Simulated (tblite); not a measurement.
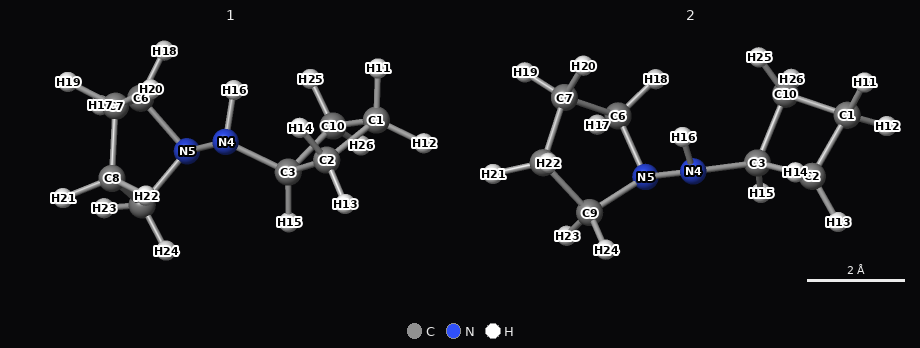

Two geometries of C$_{8}$H$_{16}$N$_{2}$, drawn at one scale. One is the start of a relaxation, the other its converged end. A ball-and-stick model, seen at a tilt.

Computed with GFN2-xTB geometry optimisation, gas phase (tblite). 

Question: Which one is relaxed?

Answer: Structure 2 is the relaxed one. After 184 geometry steps the energy has fallen by 35.2 kcal/mol. H26 moves most after the best rigid fit: 1.51 Å. By element the largest moves are H 1.51 Å, C 0.76 Å, N 0.68 Å. Near-neighbour distances that change, for instance: N4–H16 1.084 → 1.022 Å, C3–C10 1.507 → 1.551 Å, C7–C8 1.500 → 1.538 Å, C8–H22 1.127 → 1.090 Å. Bond angles that change, for instance: N4–C3–C10 108.3° → 120.7°, N4–N5–C6 104.1° → 115.2°, N5–N4–H16 103.0° → 113.1°. Groups turn about N4–N5 by about 70°, N5–C6 by about 25°. Cost: 1.8 s on 1 thread of Arm Neoverse V1, with other jobs on the host.
